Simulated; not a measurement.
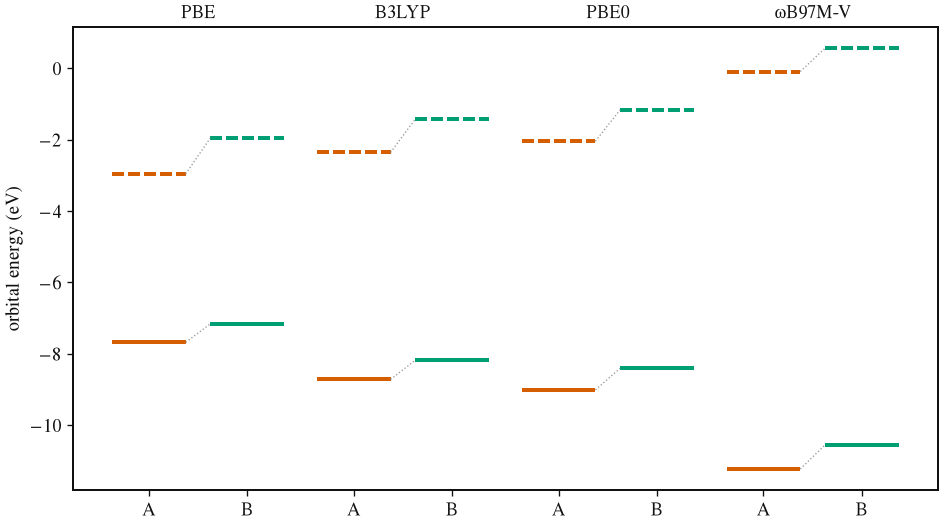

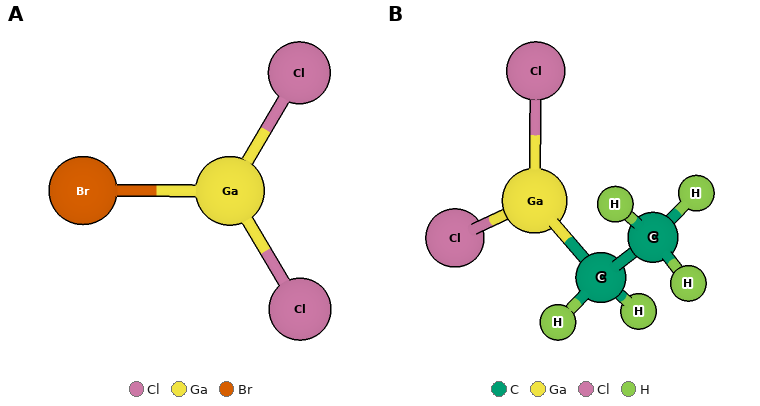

One change: A, GaBrCl₂ (SMILES [Cl][Ga]([Cl])[Br]), becomes B, C₂H₅Cl₂Ga (SMILES C[CH2][Ga]([Cl])[Cl]). Br on Ga is replaced by C₂H₅. HOMO (solid) and LUMO (dashed) computed in def2-TZVPP at PBE0-D4/def2-TZVP geometries, both minima by their frequencies, gas phase. Empty levels above zero depend strongly on the basis.

> What does the change do to HOMO and LUMO?

PBE: the HOMO rises by 0.52 eV, the LUMO rises by 1.01 eV, and the separation goes from 4.72 to 5.21 eV. B3LYP: the HOMO rises by 0.54 eV, the LUMO rises by 0.93 eV, and the separation goes from 6.36 to 6.76 eV. PBE0: the HOMO rises by 0.60 eV, the LUMO rises by 0.88 eV, and the separation goes from 6.97 to 7.24 eV. ωB97M-V: the HOMO rises by 0.67 eV, the LUMO rises by 0.65 eV, and the separation goes from 11.14 to 11.12 eV.

> Do the functionals agree on the effect?

They agree on the direction for both levels; the HOMO shift lies between 0.52 and 0.67 eV and the LUMO shift between 0.65 and 1.01 eV, while the separations themselves differ by up to 6.4 eV between functionals.

Caveats: one conformer of each flexible molecule.
